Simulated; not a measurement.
## Molecular dynamics of Si2NH7O (part 1 of 3)

System: Si2NH7O.
Method: RKS B3LYP-D4/def2-SVP.

It belongs to a series of runs on one base structure; here: dynamics from the last frame of an earlier run.

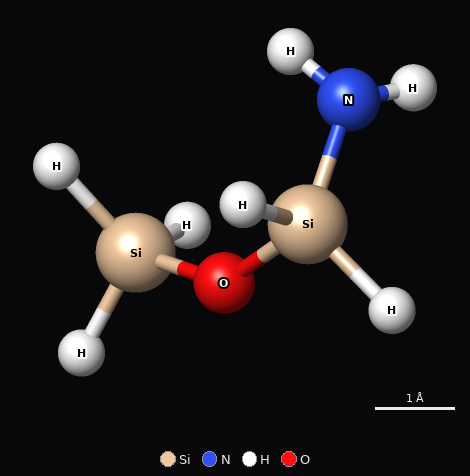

Fig. 1: The input geometry (ball-and-stick view, seen at a tilt).

## The input
```yaml
crystal:
  periodic: [false, false, false]
  atoms:
    - { symbol: Si, position_ang: [0.02158, 0.485226, 0.152544] }
    - { symbol: "N", position_ang: [0.014119, -0.117607, 1.778773] }
    - { symbol: H, position_ang: [-0.665969, -0.796039, 2.102477] }
    - { symbol: H, position_ang: [0.926336, -0.38029, 2.145082] }
    - { symbol: O, position_ang: [0.960535, -0.474235, -0.930131] }
    - { symbol: Si, position_ang: [2.283928, -1.575016, -0.95436] }
    - { symbol: H, position_ang: [1.897569, -2.940049, -0.536757] }
    - { symbol: H, position_ang: [2.634861, -1.805665, -2.390085] }
    - { symbol: H, position_ang: [3.511459, -1.189214, -0.146142] }
    - { symbol: H, position_ang: [0.72975, 1.831661, 0.266345] }
    - { symbol: H, position_ang: [-1.333269, 0.649838, -0.594398] }
basis:
  gaussian: { orbitals: def2-SVP }
hamiltonian:
  xc: b3lyp
  dispersion: d4
md:
  timestep: 0.5
  n_steps: 150
  ensemble: nve
  temperature: 100.0
  initial_velocities: maxwell_boltzmann
  seed: 622081
  masses: [{ species: H, mass: 10.0 }]
```

Machine: 2 threads of Arm Neoverse V2, 24 GiB of memory available, shared host.

Run as:
```bash
dft run input.yaml --threads 2 --pin off --max-ram 3072MiB --backend cpu --events-out ev --progress --plain --runs-dir out
```

## Log
```
Engine: dft, aarch64-unknown-linux-gnu
Functional definition: B3LYP
  parameter a0 = 0.2
  parameter ax = 0.72
  parameter ac = 0.81
  exchange = (1 - a0 - ax)*slater_x + ax*b88_x + a0*exact_x
  correlation = (1 - ac)*vwn_rpa_c + ac*lyp_c
1029 factors; integrals over basis functions are off by at most 4.8e-4 eV
mean field evaluation 1: about -19393.0210 eV, gradient 7.0e1 eV
mean field evaluation 2: about -19374.7482 eV, gradient 1.2e2 eV
mean field evaluation 4: about -19401.9628 eV, gradient 8.5e0 eV
mean field evaluation 8: about -19402.1103 eV, gradient 3.3e-2 eV
mean field -19402.11032772 eV, -713.0144033210 hartree, gradient 3.5e-5 eV, S^2 0.000000; 0 other end points of the search recorded, 0 dependent functions left out
the calculation of the forces begins
reference -19402.11062186 eV, -713.0144141303 hartree; 25, 25 occupied and 74, 74 virtual orbitals, 1029 factors
md step     0: t =     0.00 fs  T =   100.0 K  F+E_penalty+E_count = -19402.46020376 eV  E_kin = 0.116334 eV  conserved = -19402.34386976 eV  (23 SCF iters)
these checks for a lower state are left out or cut short: starts, cluster_reference, orbital_swaps, neighbouring_geometries, increment
1029 factors; integrals over basis functions are off by at most 4.8e-4 eV
mean field evaluation 16: about -19402.1137 eV, gradient 3.2e-1 eV
mean field -19402.11393814 eV, -713.0145360016 hartree, gradient 1.5e-5 eV, S^2 0.000000; 0 other end points of the search recorded, 0 dependent functions left out
the calculation of the forces begins
reference -19402.11423214 eV, -713.0145468058 hartree; 25, 25 occupied and 74, 74 virtual orbitals, 1029 factors
md step     1: t =     0.50 fs  T =   103.0 K  F+E_penalty+E_count = -19402.46368310 eV  E_kin = 0.119813 eV  conserved = -19402.34387001 eV  (22 SCF iters)
[... from here on the SCF iterations and repeated set-up lines of each step are left out, up to the last step ...]
md step     2: t =     1.00 fs  T =   105.7 K  F+E_penalty+E_count = -19402.46687864 eV  E_kin = 0.123013 eV  conserved = -19402.34386564 eV  (22 SCF iters)
md step     3: t =     1.50 fs  T =   108.3 K  F+E_penalty+E_count = -19402.46986078 eV  E_kin = 0.126004 eV  conserved = -19402.34385712 eV  (22 SCF iters)
md step     4: t =     2.00 fs  T =   110.8 K  F+E_penalty+E_count = -19402.47276575 eV  E_kin = 0.128920 eV  conserved = -19402.34384525 eV  (22 SCF iters)
md step     5: t =     2.50 fs  T =   113.4 K  F+E_penalty+E_count = -19402.47578257 eV  E_kin = 0.131951 eV  conserved = -19402.34383118 eV  (22 SCF iters)
md step     6: t =     3.00 fs  T =   116.3 K  F+E_penalty+E_count = -19402.47913530 eV  E_kin = 0.135319 eV  conserved = -19402.34381652 eV  (22 SCF iters)
md step     7: t =     3.50 fs  T =   119.7 K  F+E_penalty+E_count = -19402.48306034 eV  E_kin = 0.139258 eV  conserved = -19402.34380214 eV  (22 SCF iters)
md step     8: t =     4.00 fs  T =   123.8 K  F+E_penalty+E_count = -19402.48778486 eV  E_kin = 0.143995 eV  conserved = -19402.34378999 eV  (22 SCF iters)
md step     9: t =     4.50 fs  T =   128.7 K  F+E_penalty+E_count = -19402.49350189 eV  E_kin = 0.149721 eV  conserved = -19402.34378120 eV  (22 SCF iters)
md step    10: t =     5.00 fs  T =   134.6 K  F+E_penalty+E_count = -19402.50035036 eV  E_kin = 0.156573 eV  conserved = -19402.34377696 eV  (22 SCF iters)
md step    11: t =     5.50 fs  T =   141.5 K  F+E_penalty+E_count = -19402.50839785 eV  E_kin = 0.164620 eV  conserved = -19402.34377765 eV  (22 SCF iters)
md step    12: t =     6.00 fs  T =   149.4 K  F+E_penalty+E_count = -19402.51763110 eV  E_kin = 0.173847 eV  conserved = -19402.34378386 eV  (22 SCF iters)
md step    13: t =     6.50 fs  T =   158.3 K  F+E_penalty+E_count = -19402.52795139 eV  E_kin = 0.184156 eV  conserved = -19402.34379526 eV  (22 SCF iters)
md step    14: t =     7.00 fs  T =   167.9 K  F+E_penalty+E_count = -19402.53917834 eV  E_kin = 0.195368 eV  conserved = -19402.34381068 eV  (22 SCF iters)
md step    15: t =     7.50 fs  T =   178.1 K  F+E_penalty+E_count = -19402.55106239 eV  E_kin = 0.207232 eV  conserved = -19402.34382990 eV  (22 SCF iters)
md step    16: t =     8.00 fs  T =   188.6 K  F+E_penalty+E_count = -19402.56329817 eV  E_kin = 0.219448 eV  conserved = -19402.34385064 eV  (22 SCF iters)
md step    17: t =     8.50 fs  T =   199.1 K  F+E_penalty+E_count = -19402.57554888 eV  E_kin = 0.231676 eV  conserved = -19402.34387256 eV  (22 SCF iters)
md step    18: t =     9.00 fs  T =   209.4 K  F+E_penalty+E_count = -19402.58746545 eV  E_kin = 0.243572 eV  conserved = -19402.34389371 eV  (22 SCF iters)
md step    19: t =     9.50 fs  T =   219.0 K  F+E_penalty+E_count = -19402.59871135 eV  E_kin = 0.254799 eV  conserved = -19402.34391268 eV  (22 SCF iters)
md step    20: t =    10.00 fs  T =   227.8 K  F+E_penalty+E_count = -19402.60898337 eV  E_kin = 0.265055 eV  conserved = -19402.34392830 eV  (24 SCF iters)
md step    21: t =    10.50 fs  T =   235.6 K  F+E_penalty+E_count = -19402.61802970 eV  E_kin = 0.274090 eV  conserved = -19402.34393992 eV  (22 SCF iters)
md step    22: t =    11.00 fs  T =   242.2 K  F+E_penalty+E_count = -19402.62566295 eV  E_kin = 0.281716 eV  conserved = -19402.34394694 eV  (22 SCF iters)
md step    23: t =    11.50 fs  T =   247.4 K  F+E_penalty+E_count = -19402.63176913 eV  E_kin = 0.287820 eV  conserved = -19402.34394913 eV  (22 SCF iters)
md step    24: t =    12.00 fs  T =   251.3 K  F+E_penalty+E_count = -19402.63631117 eV  E_kin = 0.292365 eV  conserved = -19402.34394661 eV  (22 SCF iters)
md step    25: t =    12.50 fs  T =   253.9 K  F+E_penalty+E_count = -19402.63932793 eV  E_kin = 0.295388 eV  conserved = -19402.34393994 eV  (22 SCF iters)
md step    26: t =    13.00 fs  T =   255.3 K  F+E_penalty+E_count = -19402.64092791 eV  E_kin = 0.296999 eV  conserved = -19402.34392921 eV  (22 SCF iters)
md step    27: t =    13.50 fs  T =   255.6 K  F+E_penalty+E_count = -19402.64128184 eV  E_kin = 0.297366 eV  conserved = -19402.34391548 eV  (22 SCF iters)
md step    28: t =    14.00 fs  T =   255.1 K  F+E_penalty+E_count = -19402.64060993 eV  E_kin = 0.296710 eV  conserved = -19402.34389947 eV  (22 SCF iters)
md step    29: t =    14.50 fs  T =   253.8 K  F+E_penalty+E_count = -19402.63916906 eV  E_kin = 0.295287 eV  conserved = -19402.34388213 eV  (22 SCF iters)
md step    30: t =    15.00 fs  T =   252.2 K  F+E_penalty+E_count = -19402.63723812 eV  E_kin = 0.293374 eV  conserved = -19402.34386436 eV  (22 SCF iters)
md step    31: t =    15.50 fs  T =   250.4 K  F+E_penalty+E_count = -19402.63510324 eV  E_kin = 0.291256 eV  conserved = -19402.34384702 eV  (22 SCF iters)
md step    32: t =    16.00 fs  T =   248.6 K  F+E_penalty+E_count = -19402.63304341 eV  E_kin = 0.289212 eV  conserved = -19402.34383106 eV  (22 SCF iters)
md step    33: t =    16.50 fs  T =   247.1 K  F+E_penalty+E_count = -19402.63131647 eV  E_kin = 0.287499 eV  conserved = -19402.34381720 eV  (22 SCF iters)
md step    34: t =    17.00 fs  T =   246.1 K  F+E_penalty+E_count = -19402.63014679 eV  E_kin = 0.286341 eV  conserved = -19402.34380610 eV  (22 SCF iters)
md step    35: t =    17.50 fs  T =   245.8 K  F+E_penalty+E_count = -19402.62971437 eV  E_kin = 0.285916 eV  conserved = -19402.34379829 eV  (22 SCF iters)
md step    36: t =    18.00 fs  T =   246.1 K  F+E_penalty+E_count = -19402.63014601 eV  E_kin = 0.286352 eV  conserved = -19402.34379417 eV  (22 SCF iters)
md step    37: t =    18.50 fs  T =   247.3 K  F+E_penalty+E_count = -19402.63150867 eV  E_kin = 0.287715 eV  conserved = -19402.34379371 eV  (22 SCF iters)
md step    38: t =    19.00 fs  T =   249.3 K  F+E_penalty+E_count = -19402.63380679 eV  E_kin = 0.290009 eV  conserved = -19402.34379759 eV  (22 SCF iters)
md step    39: t =    19.50 fs  T =   252.0 K  F+E_penalty+E_count = -19402.63698015 eV  E_kin = 0.293174 eV  conserved = -19402.34380583 eV  (22 SCF iters)
md step    40: t =    20.00 fs  T =   255.4 K  F+E_penalty+E_count = -19402.64090553 eV  E_kin = 0.297088 eV  conserved = -19402.34381713 eV  (22 SCF iters)
md step    41: t =    20.50 fs  T =   259.2 K  F+E_penalty+E_count = -19402.64540493 eV  E_kin = 0.301574 eV  conserved = -19402.34383137 eV  (22 SCF iters)
md step    42: t =    21.00 fs  T =   263.4 K  F+E_penalty+E_count = -19402.65025279 eV  E_kin = 0.306405 eV  conserved = -19402.34384788 eV  (24 SCF iters)
md step    43: t =    21.50 fs  T =   267.6 K  F+E_penalty+E_count = -19402.65518852 eV  E_kin = 0.311323 eV  conserved = -19402.34386570 eV  (22 SCF iters)
md step    44: t =    22.00 fs  T =   271.7 K  F+E_penalty+E_count = -19402.65993174 eV  E_kin = 0.316048 eV  conserved = -19402.34388373 eV  (22 SCF iters)
md step    45: t =    22.50 fs  T =   275.3 K  F+E_penalty+E_count = -19402.66419985 eV  E_kin = 0.320299 eV  conserved = -19402.34390085 eV  (22 SCF iters)
md step    46: t =    23.00 fs  T =   278.3 K  F+E_penalty+E_count = -19402.66772664 eV  E_kin = 0.323811 eV  conserved = -19402.34391568 eV  (22 SCF iters)
md step    47: t =    23.50 fs  T =   280.5 K  F+E_penalty+E_count = -19402.67028208 eV  E_kin = 0.326355 eV  conserved = -19402.34392704 eV  (22 SCF iters)
md step    48: t =    24.00 fs  T =   281.7 K  F+E_penalty+E_count = -19402.67169075 eV  E_kin = 0.327757 eV  conserved = -19402.34393406 eV  (22 SCF iters)
md step    49: t =    24.50 fs  T =   281.9 K  F+E_penalty+E_count = -19402.67184740 eV  E_kin = 0.327912 eV  conserved = -19402.34393587 eV  (22 SCF iters)
md step    50: t =    25.00 fs  T =   280.9 K  F+E_penalty+E_count = -19402.67072900 eV  E_kin = 0.326797 eV  conserved = -19402.34393197 eV  (22 SCF iters)
md step    51: t =    25.50 fs  T =   278.9 K  F+E_penalty+E_count = -19402.66840133 eV  E_kin = 0.324479 eV  conserved = -19402.34392255 eV  (22 SCF iters)
md step    52: t =    26.00 fs  T =   276.0 K  F+E_penalty+E_count = -19402.66501799 eV  E_kin = 0.321110 eV  conserved = -19402.34390806 eV  (22 SCF iters)
md step    53: t =    26.50 fs  T =   272.4 K  F+E_penalty+E_count = -19402.66081231 eV  E_kin = 0.316923 eV  conserved = -19402.34388924 eV  (22 SCF iters)
md step    54: t =    27.00 fs  T =   268.4 K  F+E_penalty+E_count = -19402.65608250 eV  E_kin = 0.312215 eV  conserved = -19402.34386777 eV  (22 SCF iters)
md step    55: t =    27.50 fs  T =   264.2 K  F+E_penalty+E_count = -19402.65116838 eV  E_kin = 0.307323 eV  conserved = -19402.34384526 eV  (22 SCF iters)
md step    56: t =    28.00 fs  T =   260.1 K  F+E_penalty+E_count = -19402.64642453 eV  E_kin = 0.302601 eV  conserved = -19402.34382370 eV  (22 SCF iters)
md step    57: t =    28.50 fs  T =   256.5 K  F+E_penalty+E_count = -19402.64218942 eV  E_kin = 0.298385 eV  conserved = -19402.34380448 eV  (22 SCF iters)
md step    58: t =    29.00 fs  T =   253.6 K  F+E_penalty+E_count = -19402.63875759 eV  E_kin = 0.294967 eV  conserved = -19402.34379028 eV  (22 SCF iters)
md step    59: t =    29.50 fs  T =   251.5 K  F+E_penalty+E_count = -19402.63635036 eV  E_kin = 0.292568 eV  conserved = -19402.34378191 eV  (22 SCF iters)
md step    60: t =    30.00 fs  T =   250.4 K  F+E_penalty+E_count = -19402.63509777 eV  E_kin = 0.291318 eV  conserved = -19402.34378019 eV  (22 SCF iters)
md step    61: t =    30.50 fs  T =   250.3 K  F+E_penalty+E_count = -19402.63502653 eV  E_kin = 0.291242 eV  conserved = -19402.34378499 eV  (22 SCF iters)
md step    62: t =    31.00 fs  T =   251.2 K  F+E_penalty+E_count = -19402.63605934 eV  E_kin = 0.292263 eV  conserved = -19402.34379595 eV  (22 SCF iters)
md step    63: t =    31.50 fs  T =   252.9 K  F+E_penalty+E_count = -19402.63802325 eV  E_kin = 0.294211 eV  conserved = -19402.34381187 eV  (22 SCF iters)
md step    64: t =    32.00 fs  T =   255.2 K  F+E_penalty+E_count = -19402.64066791 eV  E_kin = 0.296837 eV  conserved = -19402.34383112 eV  (25 SCF iters)
md step    65: t =    32.50 fs  T =   257.7 K  F+E_penalty+E_count = -19402.64369075 eV  E_kin = 0.299839 eV  conserved = -19402.34385184 eV  (22 SCF iters)
md step    66: t =    33.00 fs  T =   260.4 K  F+E_penalty+E_count = -19402.64676622 eV  E_kin = 0.302894 eV  conserved = -19402.34387209 eV  (22 SCF iters)
md step    67: t =    33.50 fs  T =   262.8 K  F+E_penalty+E_count = -19402.64957607 eV  E_kin = 0.305686 eV  conserved = -19402.34389008 eV  (22 SCF iters)
md step    68: t =    34.00 fs  T =   264.7 K  F+E_penalty+E_count = -19402.65183745 eV  E_kin = 0.307933 eV  conserved = -19402.34390429 eV  (22 SCF iters)
md step    69: t =    34.50 fs  T =   266.0 K  F+E_penalty+E_count = -19402.65332629 eV  E_kin = 0.309413 eV  conserved = -19402.34391376 eV  (22 SCF iters)
md step    70: t =    35.00 fs  T =   266.5 K  F+E_penalty+E_count = -19402.65389338 eV  E_kin = 0.309975 eV  conserved = -19402.34391794 eV  (22 SCF iters)
md step    71: t =    35.50 fs  T =   266.1 K  F+E_penalty+E_count = -19402.65347277 eV  E_kin = 0.309556 eV  conserved = -19402.34391684 eV  (22 SCF iters)
md step    72: t =    36.00 fs  T =   264.9 K  F+E_penalty+E_count = -19402.65208169 eV  E_kin = 0.308171 eV  conserved = -19402.34391095 eV  (22 SCF iters)
md step    73: t =    36.50 fs  T =   263.0 K  F+E_penalty+E_count = -19402.64981290 eV  E_kin = 0.305912 eV  conserved = -19402.34390118 eV  (22 SCF iters)
md step    74: t =    37.00 fs  T =   260.4 K  F+E_penalty+E_count = -19402.64682114 eV  E_kin = 0.302932 eV  conserved = -19402.34388925 eV  (22 SCF iters)
md step    75: t =    37.50 fs  T =   257.4 K  F+E_penalty+E_count = -19402.64330247 eV  E_kin = 0.299427 eV  conserved = -19402.34387549 eV  (22 SCF iters)
md step    76: t =    38.00 fs  T =   254.1 K  F+E_penalty+E_count = -19402.63947629 eV  E_kin = 0.295615 eV  conserved = -19402.34386164 eV  (22 SCF iters)
md step    77: t =    38.50 fs  T =   250.8 K  F+E_penalty+E_count = -19402.63556215 eV  E_kin = 0.291713 eV  conserved = -19402.34384903 eV  (22 SCF iters)
md step    78: t =    39.00 fs  T =   247.5 K  F+E_penalty+E_count = -19402.63176028 eV  E_kin = 0.287922 eV  conserved = -19402.34383868 eV  (21 SCF iters)
md step    79: t =    39.50 fs  T =   244.5 K  F+E_penalty+E_count = -19402.62823508 eV  E_kin = 0.284404 eV  conserved = -19402.34383135 eV  (21 SCF iters)
md step    80: t =    40.00 fs  T =   241.8 K  F+E_penalty+E_count = -19402.62510302 eV  E_kin = 0.281276 eV  conserved = -19402.34382746 eV  (21 SCF iters)
md step    81: t =    40.50 fs  T =   239.5 K  F+E_penalty+E_count = -19402.62242559 eV  E_kin = 0.278598 eV  conserved = -19402.34382713 eV  (21 SCF iters)
md step    82: t =    41.00 fs  T =   237.6 K  F+E_penalty+E_count = -19402.62020728 eV  E_kin = 0.276377 eV  conserved = -19402.34383010 eV  (21 SCF iters)
md step    83: t =    41.50 fs  T =   236.0 K  F+E_penalty+E_count = -19402.61839893 eV  E_kin = 0.274563 eV  conserved = -19402.34383591 eV  (22 SCF iters)
md step    84: t =    42.00 fs  T =   234.7 K  F+E_penalty+E_count = -19402.61690501 eV  E_kin = 0.273061 eV  conserved = -19402.34384390 eV  (22 SCF iters)
md step    85: t =    42.50 fs  T =   233.6 K  F+E_penalty+E_count = -19402.61559468 eV  E_kin = 0.271741 eV  conserved = -19402.34385363 eV  (22 SCF iters)
md step    86: t =    43.00 fs  T =   232.5 K  F+E_penalty+E_count = -19402.61431325 eV  E_kin = 0.270450 eV  conserved = -19402.34386334 eV  (22 SCF iters)
md step    87: t =    43.50 fs  T =   231.3 K  F+E_penalty+E_count = -19402.61289888 eV  E_kin = 0.269026 eV  conserved = -19402.34387259 eV  (24 SCF iters)
md step    88: t =    44.00 fs  T =   229.8 K  F+E_penalty+E_count = -19402.61119490 eV  E_kin = 0.267314 eV  conserved = -19402.34388063 eV  (22 SCF iters)
md step    89: t =    44.50 fs  T =   227.9 K  F+E_penalty+E_count = -19402.60906328 eV  E_kin = 0.265177 eV  conserved = -19402.34388670 eV  (22 SCF iters)
md step    90: t =    45.00 fs  T =   225.6 K  F+E_penalty+E_count = -19402.60639629 eV  E_kin = 0.262506 eV  conserved = -19402.34389025 eV  (22 SCF iters)
```

Timing: the B3LYP-D4/def2-SVP dynamics run behind this (11 atoms in its input) took 4.3 min of wall time on 2 threads of Arm Neoverse V2. The machine was shared with other jobs. The program was a development build.
